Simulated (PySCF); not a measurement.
## Electronic structure of CH5F3GeOSi (SMILES F[C](F)(F)[GeH2][O][SiH3]) in real space

Input file:

```
{"job": {"kind": "uv", "xc": "CAM-B3LYP", "basis": "def2-SVPD", "ip": true}, "charge": 0, "multiplicity": 1}
F     -1.056085    -1.112443    -1.301051
C     -1.643348    -0.121358    -0.611772
F     -1.549740     0.987684    -1.352392
F     -2.942113    -0.424915    -0.497048
Ge    -0.780284     0.094788     1.177305
O      0.931220     0.402503     0.879763
Si     2.080475     0.079135    -0.279629
H     -1.364709     1.318900     1.887099
H     -0.944451    -1.219405     1.951805
H      3.346975     0.735537     0.150575
H      1.658659     0.623032    -1.605199
H      2.302873    -1.393170    -0.408703
```

Launched as:

```sh
OMP_NUM_THREADS=1 python probes_run.py task.json out
```

Geometry: PBE0-D3(BJ)/def2-SVP.

Method: CAM-B3LYP/def2-SVPD, SCF density, gas phase in PySCF 2.14.0.

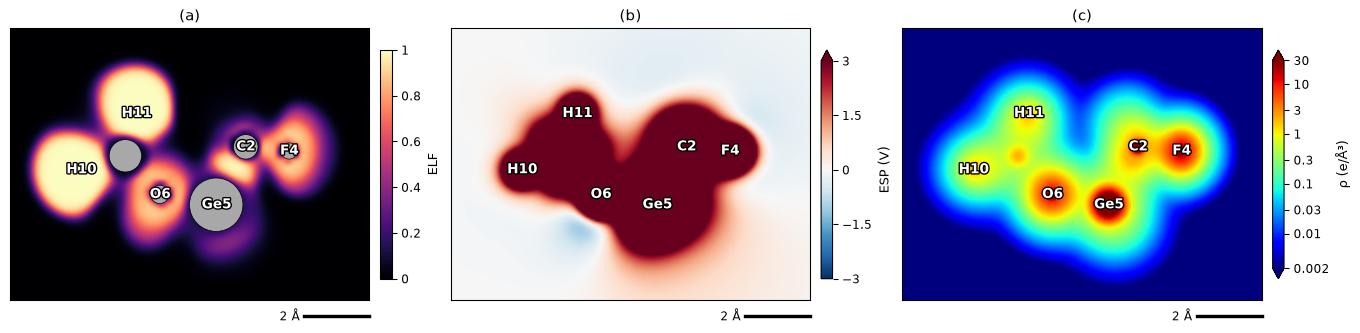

Figure 1. (a) electron localisation function; (b) molecular electrostatic potential; (c) electron density on the plane of atoms C2, Ge5 and O6. Grey discs cover the atomic cores in the ELF map.

### Describe what can be read from this map.

- Atoms in the plane: C, F, Ge, O and H.
- C–F (1.34 Å): ρ is about 2.4 e/Å³ halfway, with its minimum of 1.9 e/Å³ about 0.5 Å from C; the ELF peaks at about 0.85 between the atoms: a polar covalent bond.
- Ge–O (1.76 Å): ρ at the midpoint is about 0.96 e/Å³; the ELF peaks at about 0.85 in the valence shell of O, 0.6 Å from its nucleus, and is about 0.30 at the midpoint.
- C–Ge (2.00 Å): the density is about 0.9 e/Å³ at the midpoint; the ELF peaks at about 1 in the valence shell of C, 0.7 Å from its nucleus, and is about 0.80 at the midpoint.
- The ELF also peaks beside O6 and F4, away from the bonds: lone-pair regions.
- In this plane, outside the dense part of the molecule, the potential is most negative (−1.0 V) near O6.

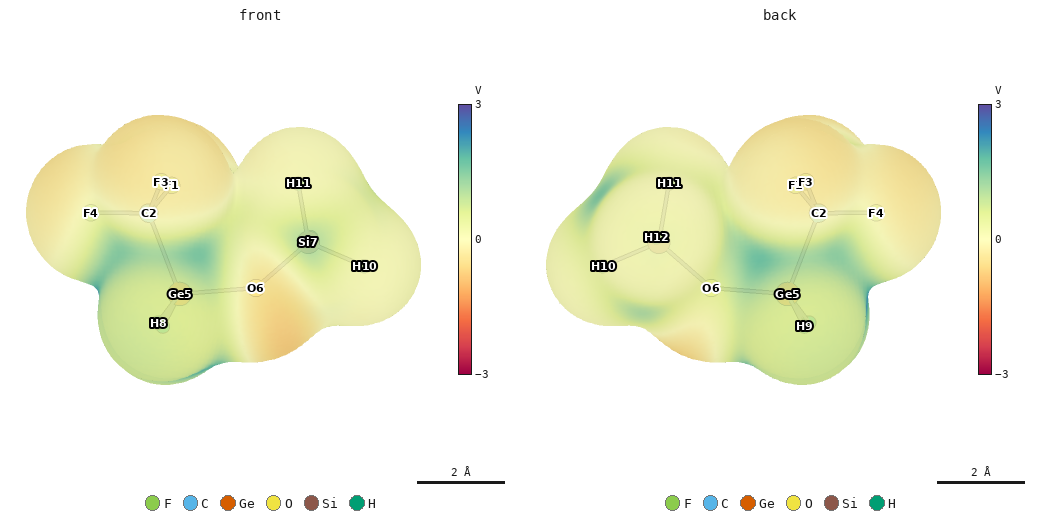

Figure 2. The molecular electrostatic potential painted on the density surface at 0.002 e/bohr³, seen from the front and from behind; red is negative and blue positive.

### Which sites attract a positive test charge, and which a negative one?

A positive charge is drawn to the negative regions and a negative charge to the positive ones. The most negative region (about −0.8 V, or −18 kcal/mol for a unit charge) lies over O6, the most positive (about +2.1 V, or +48 kcal/mol for a unit charge) over Ge5.

Run time: the TDDFT CAM-B3LYP/def2-SVPD run behind this (12 atoms in its input) took 4.6 min (wall time) on one thread of Arm Neoverse V2, with a peak memory of 1.2 GiB. The host was shared with other jobs, which can slow a run.
